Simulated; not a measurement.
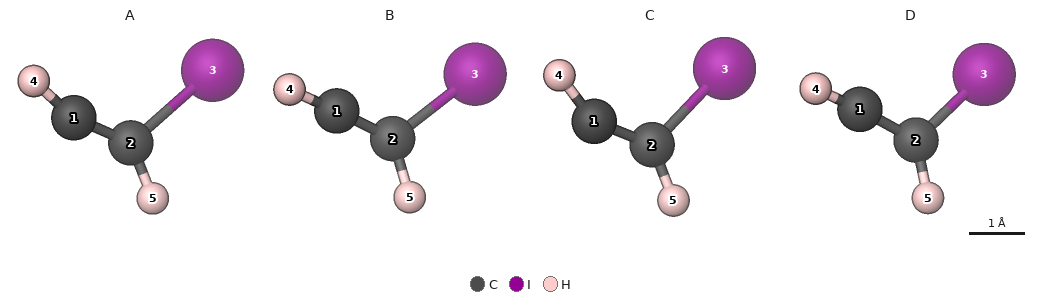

4 geometries from one relaxation of C$_{2}$H$_{2}$I (multiplicity 2) (coarse preliminary run), in shuffled order. The picture is a ball-and-stick view, seen at a tilt.

The start comes from a force field.

Method: UKS PBE-D4/def2-SVP. Set-up: force threshold 0.03 eV/Å; at most 200 steps.

Order the frames from highest to lowest energy.

D, B, A, C. They are steps 0, 2, 4, 9, at +57.5 kJ/mol, +14.0 kJ/mol, +5.37 kJ/mol relative to the last. The largest moves after the best rigid fit, 0.27 Å, are those of C1 and H4. Largest moves by element: H 0.27 Å, C 0.26 Å, I 0.11 Å. Some distances before and after: C2–I3 1.994 → 2.209 Å, C1–H4 1.006 → 1.092 Å, C2–H5 1.085 → 1.100 Å, C1–C2 1.307 → 1.295 Å. Among the angles between lasting bonds that change: C2–C1–H4 176.6° → 148.2°, I3–C2–H5 119.4° → 109.9°, C1–C2–H5 123.9° → 129.4°. Over 8 accepted moves (9 points after the start) the energy falls by 57.5 kJ/mol. Largest force component: 3.3 eV/Å at the start, 0.011 eV/Å at the end. The line search rejected the trial step at point 6 of the run, counted from 0.

A run of the calculation behind this (5 atoms in its input) took 8 s (wall time) on 2 threads (processor not recorded). The program was a development build.
